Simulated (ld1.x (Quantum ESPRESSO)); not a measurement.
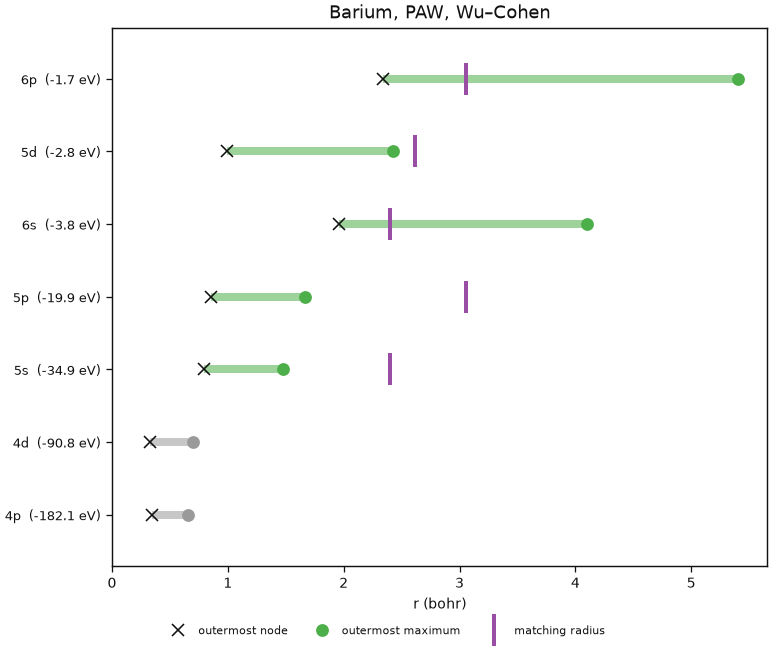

Outer shells of the all-electron reference atom: each bar runs from the outermost node (or the nucleus) to the outermost maximum of u(r); the tick is the radius chosen for the pseudo-wave. Shells without a tick have no pseudo-wave of their own. Levels, nodes and maxima are from ld1.x, scalar-relativistic.

- Radii against the shells: 5s: 2.40 bohr, outside the maximum; 5p: 3.06 bohr, outside the maximum; 6s: 2.40 bohr, between node and maximum; 5d: 2.62 bohr, outside the maximum; 6p: 3.06 bohr, between node and maximum. The s and p channels couldn't be tested for ghost states or cutoffs, since the overlap operator isn't positive definite there.

Run report: Ba, pseudopotential generation (part 1 of 2)

System: barium (Ba, Z = 56), core [Kr] 4d10, reference valence 5s2 5p6 5d0 6s1 6p1, valence charge 10.
Method: PAW potential, Wu–Cohen, scalar-relativistic, made with ld1.x (Quantum ESPRESSO) 7.5.

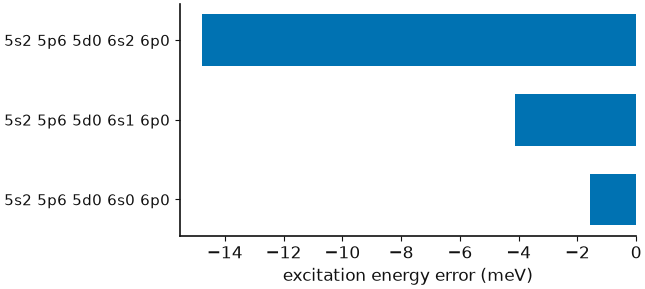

Errors, all-electron minus pseudo, of the energies of valence configurations relative to the unpolarised reference 5s2 5p6 5d0 6s1 6p1. Not all tests gave a result: test run stopped at test 4 of 7 (negative rho).

- Worst configuration: 5s2 5p6 5d0 6s2 6p0 (neutral): the error is -15 meV on an all-electron energy of -2.05 eV relative to the reference, or 0.72 %.
- Errors in meV: 5s2 5p6 5d0 6s2 6p0: -15; 5s2 5p6 5d0 6s1 6p0: -4.1; 5s2 5p6 5d0 6s0 6p0: -1.6.
- Configurations within 10 meV and within 50 meV: 2 and 3 of 3. The potential isn't sound: its overlap operator has a negative eigenvalue, -4.2.

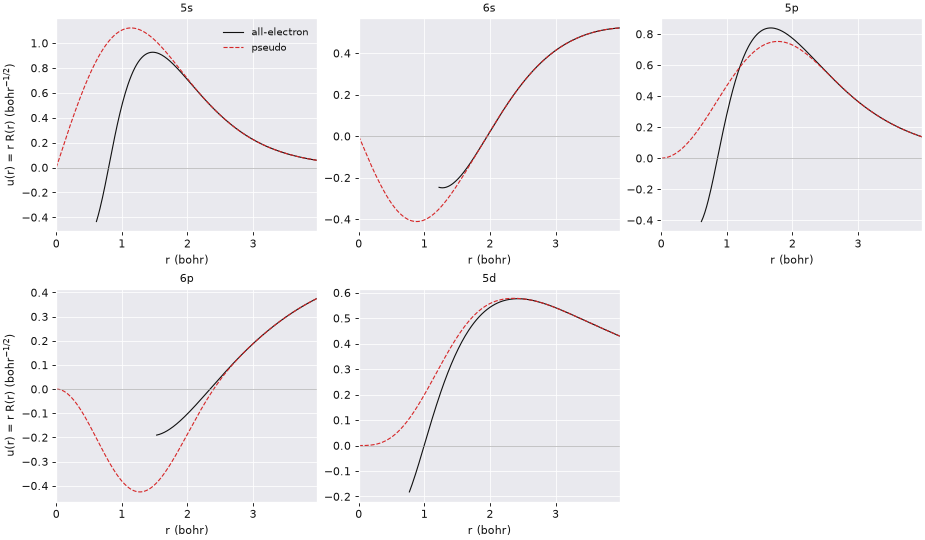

All-electron valence functions (solid) with their pseudo partners (dashed). The innermost oscillations of some all-electron curves aren't drawn. Reference configuration 5s2 5p6 5d0 6s1 6p1.

- Matching radii: 5s at 2.40 bohr; 6s at 2.40 bohr; 5p at 3.06 bohr; 6p at 3.06 bohr; 5d at 2.62 bohr. The curves merge smoothly, so the plot gives these only roughly.
- Nodes of the pseudo-waves: 5s has no node; 6s has a node at about 2.0 bohr; 5p has no node; 6p has a node at about 2.4 bohr; 5d has no node. A node in 6s and 6p is allowed, since a lower shell of the same l is also in the valence.

These pictures come from the run below.

### Input
```
 &input
   title='Ba', zed=56., rel=1, dft='WC', iswitch=3,
   config='[Xe] 5d0 6s1 6p1',
   nld=3, rlderiv=3.30, eminld=-5.0, emaxld=5.0, deld=0.02
 /
 &inputp
   pseudotype=3, lpaw=.true., tm=.true., lloc=-1, rcloc=2.62,
   nlcc=.true., new_core_ps=.true.,
   which_augfun='GAUSS', rmatch_augfun=2.04,
   file_pseudopw='Ba.UPF', file_wfcaegen='ae.wfc', file_wfcncgen='nc.wfc', file_beta='beta', file_chi='chi', file_wfcusgen='us.wfc'
 /
6
5S  1  0   2.00   0.00  2.22  2.40  0.0
6S  2  0   1.00   0.00  2.22  2.40  0.0
5P  2  1   6.00   0.00  2.52  3.06  0.0
6P  3  1   1.00   0.00  2.52  3.06  0.0
5D  3  2   0.00   0.00  2.12  2.62  0.0
5D  3  2   0.00   1.25  2.12  2.62  0.0
 &test
   configts(1)='5s2 5p6 5d0 6s1 6p1'
 /
```

### Input of the test run
```
 &input
   title='Ba', zed=56., rel=1, dft='WC', iswitch=2,
   config='[Xe] 5d0 6s1 6p1'
 /
 &test
   file_pseudo='Ba.UPF', nconf=8,
   configts(1)='5s2 5p6 5d0 6s1 6p1',
   configts(2)='5s2 5p6 5d0 6s2 6p0',
   configts(3)='5s2 5p6 5d0 6s1 6p0',
   configts(4)='5s2 5p6 5d0 6s0 6p0',
   configts(5)='5s1 5p6 5d0 6s2 6p0',
   configts(6)='5s2 5p5 5d0 6s2 6p0',
   configts(7)='5s2 5p6 5d1 6s1 6p0',
   configts(8)='5s2 5p6 5d0 6s0 6p1'
 /
```

Command:
```bash
ld1.x < Ba.in > Ba.out
```

### The program's output
```
     Program LD1 v.7.5
     --------------------------- All-electron run ----------------------------

     Ba
     scalar relativistic calculation

     atomic number is 56.00
     dft =WC   lsd =0 sic =0 latt =0  beta=0.20 tr2=1.0E-14
     Exchange-correlation= WC
                           (   1   4  11   4   0   0   0)
     mesh =1251 r(mesh) =  99.44933 a.u. xmin = -7.00 dx = 0.01250
     1 Ry =  13.60569312 eV, c = 137.03599908

     n l     nl                  e(Ry)          e(Ha)          e(eV)
     1 0     1S 1( 2.00)     -2738.3507     -1369.1754    -37257.1594
     2 0     2S 1( 2.00)      -432.8929      -216.4464     -5889.8079
     2 1     2P 1( 6.00)      -388.2491      -194.1245     -5282.3979
     3 0     3S 1( 2.00)       -91.4346       -45.7173     -1244.0315
     3 1     3P 1( 6.00)       -77.1214       -38.5607     -1049.2898
     4 0     4S 1( 2.00)       -17.9994        -8.9997      -244.8941
     4 1     4P 1( 6.00)       -13.3813        -6.6907      -182.0621
     3 2     3D 1(10.00)       -56.3117       -28.1558      -766.1595
     5 0     5S 1( 2.00)        -2.5638        -1.2819       -34.8823
     5 1     5P 1( 6.00)        -1.4612        -0.7306       -19.8802
     4 2     4D 1(10.00)        -6.6756        -3.3378       -90.8268
     5 2     5D 1( 0.00)        -0.2072        -0.1036        -2.8184
     6 0     6S 1( 1.00)        -0.2794        -0.1397        -3.8010
     6 1     6P 1( 1.00)        -0.1273        -0.0637        -1.7323

     final scf error:  1.8E-15 reached in  24 iterations

     Etot =  -16269.305799 Ry,   -8134.652899 Ha, -221355.182020 eV

     Ekin =   17175.263372 Ry,    8587.631686 Ha,  233681.362747 eV
     Encl =  -39364.658401 Ry,  -19682.329201 Ha, -535583.462098 eV
     Eh   =    6313.262472 Ry,    3156.631236 Ha,   85896.311799 eV
     Exc  =    -393.173241 Ry,    -196.586621 Ha,   -5349.394468 eV

     normalization and overlap integrals

     s(1S/1S) =  1.000000  <r> =   0.0256  <r2> =    0.0009  r(max) =   0.0164
     s(2S/2S) =  1.000000  <r> =   0.1098  <r2> =    0.0142  r(max) =   0.0930
     s(2P/2P) =  1.000000  <r> =   0.0962  <r2> =    0.0113  r(max) =   0.0742
     s(3S/3S) =  1.000000  <r> =   0.2921  <r2> =    0.0975  r(max) =   0.2657
     s(3P/3P) =  1.000000  <r> =   0.2900  <r2> =    0.0975  r(max) =   0.2591
     s(4S/4S) =  1.000000  <r> =   0.6739  <r2> =    0.5125  r(max) =   0.6217
     s(4P/4P) =  1.000000  <r> =   0.7156  <r2> =    0.5825  r(max) =   0.6535
     s(3D/3D) =  1.000000  <r> =   0.2666  <r2> =    0.0839  r(max) =   0.2148
     s(5S/5S) =  1.000000  <r> =   1.6356  <r2> =    3.0070  r(max) =   1.4728
     s(5P/5P) =  1.000000  <r> =   1.9117  <r2> =    4.1451  r(max) =   1.6689
     s(4D/4D) =  1.000000  <r> =   0.8006  <r2> =    0.7448  r(max) =   0.6957
     s(5D/5D) =  1.000000  <r> =   3.3819  <r2> =   13.9012  r(max) =   2.4282
     s(6S/6S) =  1.000000  <r> =   4.7193  <r2> =   25.1163  r(max) =   4.1048
     s(6P/6P) =  1.000000  <r> =   6.1673  <r2> =   42.9878  r(max) =   5.4040

     ------------------------ End of All-electron run ------------------------

     --------------------- Generating PAW atomic setup --------------------

      Generating local potential from pseudized AE potential:
      Matching radius rcloc =   2.6200

      Local pseudo, rcloc= 2.650 Estimated cut-off energy=     3.56 Ry

      Computing core charge for nlcc:

       r > 1.19 : true rho core
      Core charge pseudized with two Bessel functions
      Integrated core pseudo-charge :  20.36
      Wfc-us  5S rcutus= 2.398  Estimated cut-off energy=     9.37 Ry
      Wfc-us  6S rcutus= 2.398  Estimated cut-off energy=    18.37 Ry
      Wfc-us  5P rcutus= 3.079  Estimated cut-off energy=     9.07 Ry
      Wfc-us  6P rcutus= 3.079  Estimated cut-off energy=    16.80 Ry
      Wfc-us  5D rcutus= 2.650  Estimated cut-off energy=    15.94 Ry
      Wfc-us  5D rcutus= 2.650  Estimated cut-off energy=    21.79 Ry

     Required augmentation: GAUSS   radius:    2.040000
     Message from routine us2paw:
     GAUSS augmentation functions are ususally harder than BESSEL; use BESSEL instead unless you have discontinuity in local potential

     Estimated PAW energy = -434.185391 Ryd

     The PAW screened D coefficients
     3.80169     1.39959     0.00000     0.00000     0.00000     0.00000
     1.39959     0.49796     0.00000     0.00000     0.00000     0.00000
     0.00000     0.00000    -0.03003     0.41522     0.00000     0.00000
     0.00000     0.00000     0.41522     0.16801     0.00000     0.00000
     0.00000     0.00000     0.00000     0.00000     0.06176     0.05670
     0.00000     0.00000     0.00000     0.00000     0.05670     0.06302

     The PAW descreened D coefficients (US)
    -0.30908    -0.22562     0.00000     0.00000     0.00000     0.00000
    -0.22562    -0.15977     0.00000     0.00000     0.00000     0.00000
     0.00000     0.00000     0.76872    -0.43604     0.00000     0.00000
     0.00000     0.00000    -0.43604    -0.61547     0.00000     0.00000
     0.00000     0.00000     0.00000     0.00000    -0.01332    -0.00306
     0.00000     0.00000     0.00000     0.00000    -0.00306     0.01268

     ------------------- End of pseudopotential generation -------------------

     --------------------------- All-electron run ----------------------------

     Ba
     scalar relativistic calculation

     atomic number is 56.00
     dft = SLA  PW   WCX  PBC   lsd =0 sic =0 latt =0  beta=0.20 tr2=1.0E-14
     Exchange-correlation=  SLA  PW   WCX  PBC
                           (   1   4  11   4   0   0   0)
     mesh =1251 r(mesh) =  99.44933 a.u. xmin = -7.00 dx = 0.01250
     1 Ry =  13.60569312 eV, c = 137.03599908

     n l     nl                  e(Ry)          e(Ha)          e(eV)
     1 0     1S 1( 2.00)     -2738.3507     -1369.1754    -37257.1594
     2 0     2S 1( 2.00)      -432.8929      -216.4464     -5889.8079
     2 1     2P 1( 6.00)      -388.2491      -194.1245     -5282.3979
     3 0     3S 1( 2.00)       -91.4346       -45.7173     -1244.0315
     3 1     3P 1( 6.00)       -77.1214       -38.5607     -1049.2898
     4 0     4S 1( 2.00)       -17.9994        -8.9997      -244.8941
     4 1     4P 1( 6.00)       -13.3813        -6.6907      -182.0621
     3 2     3D 1(10.00)       -56.3117       -28.1558      -766.1595
     5 0     5S 1( 2.00)        -2.5638        -1.2819       -34.8823
     5 1     5P 1( 6.00)        -1.4612        -0.7306       -19.8802
     4 2     4D 1(10.00)        -6.6756        -3.3378       -90.8268
     5 2     5D 1( 0.00)        -0.2072        -0.1036        -2.8184
     6 0     6S 1( 1.00)        -0.2794        -0.1397        -3.8010
     6 1     6P 1( 1.00)        -0.1273        -0.0637        -1.7323

     final scf error:  1.8E-15 reached in  24 iterations

     Etot =  -16269.305799 Ry,   -8134.652899 Ha, -221355.182020 eV

     Ekin =   17175.263372 Ry,    8587.631686 Ha,  233681.362747 eV
     Encl =  -39364.658401 Ry,  -19682.329201 Ha, -535583.462098 eV
     Eh   =    6313.262472 Ry,    3156.631236 Ha,   85896.311799 eV
     Exc  =    -393.173241 Ry,    -196.586621 Ha,   -5349.394468 eV

     normalization and overlap integrals

     s(1S/1S) =  1.000000  <r> =   0.0256  <r2> =    0.0009  r(max) =   0.0164
     s(2S/2S) =  1.000000  <r> =   0.1098  <r2> =    0.0142  r(max) =   0.0930
     s(2P/2P) =  1.000000  <r> =   0.0962  <r2> =    0.0113  r(max) =   0.0742
     s(3S/3S) =  1.000000  <r> =   0.2921  <r2> =    0.0975  r(max) =   0.2657
     s(3P/3P) =  1.000000  <r> =   0.2900  <r2> =    0.0975  r(max) =   0.2591
     s(4S/4S) =  1.000000  <r> =   0.6739  <r2> =    0.5125  r(max) =   0.6217
     s(4P/4P) =  1.000000  <r> =   0.7156  <r2> =    0.5825  r(max) =   0.6535
     s(3D/3D) =  1.000000  <r> =   0.2666  <r2> =    0.0839  r(max) =   0.2148
     s(5S/5S) =  1.000000  <r> =   1.6356  <r2> =    3.0070  r(max) =   1.4728
     s(5P/5P) =  1.000000  <r> =   1.9117  <r2> =    4.1451  r(max) =   1.6689
     s(4D/4D) =  1.000000  <r> =   0.8006  <r2> =    0.7448  r(max) =   0.6957
     s(5D/5D) =  1.000000  <r> =   3.3819  <r2> =   13.9012  r(max) =   2.4282
     s(6S/6S) =  1.000000  <r> =   4.7193  <r2> =   25.1163  r(max) =   4.1048
     s(6P/6P) =  1.000000  <r> =   6.1673  <r2> =   42.9878  r(max) =   5.4040

     ------------------------ End of All-electron run ------------------------

     Computing logarithmic derivative in   3.29834
     Computing logarithmic derivative in   3.29834
     Computing the partial wave expansion
     R is outside the sphere for l=    0 j= 0.00
     R is outside the sphere for l=    0 j= 0.00
     R is outside the sphere for l=    1 j= 0.00
     R is outside the sphere for l=    1 j= 0.00
     R is outside the sphere for l=    2 j= 0.00
     R is outside the sphere for l=    2 j= 0.00

     ---------------------- Testing the pseudopotential ----------------------

     Ba
     scalar relativistic calculation

     atomic number is 56.00   valence charge is 10.00
     dft = SLA  PW   WCX  PBC   lsd =0 sic =0 latt =0  beta=0.20 tr2=1.0E-14
     mesh =1251 r(mesh) =  99.44933 xmin = -7.00 dx = 0.01250

     n l     nl             e AE (Ry)        e PS (Ry)    De AE-PS (Ry)
     1 0     5S   1( 2.00)       -2.56380       -2.56371       -0.00009
     2 1     5P   1( 6.00)       -1.46117       -1.46109       -0.00007
     3 2     5D   1( 0.00)       -0.20715       -0.20713       -0.00003
     2 0     6S   1( 1.00)       -0.27937       -0.27935       -0.00002
     3 1     6P   1( 1.00)       -0.12732       -0.12732       -0.00000

     eps = 7.6E-15  iter =  8

     Etot =  -16269.305799 Ry,   -8134.652899 Ha, -221355.182020 eV
     Etotps =  -434.185390 Ry,    -217.092695 Ha,   -5907.393176 eV

     Ekin =      89.828383 Ry,      44.914192 Ha,    1222.177414 eV
     Encl =    -169.608389 Ry,     -84.804194 Ha,   -2307.639688 eV
     Ehrt =      38.768308 Ry,      19.384154 Ha,     527.469699 eV
     Ecxc =    -393.173692 Ry,    -196.586846 Ha,   -5349.400601 eV
     (Ecc =     -52.208994 Ry,     -26.104497 Ha,    -710.339555 eV)

     ---------------------- End of pseudopotential test ----------------------
```

(Continued in part 2.) Outcome of the run: generated, but the overlap operator is not positive, so unusable.

The calculation behind this took 1.4 s of wall time on one thread (processor not recorded).
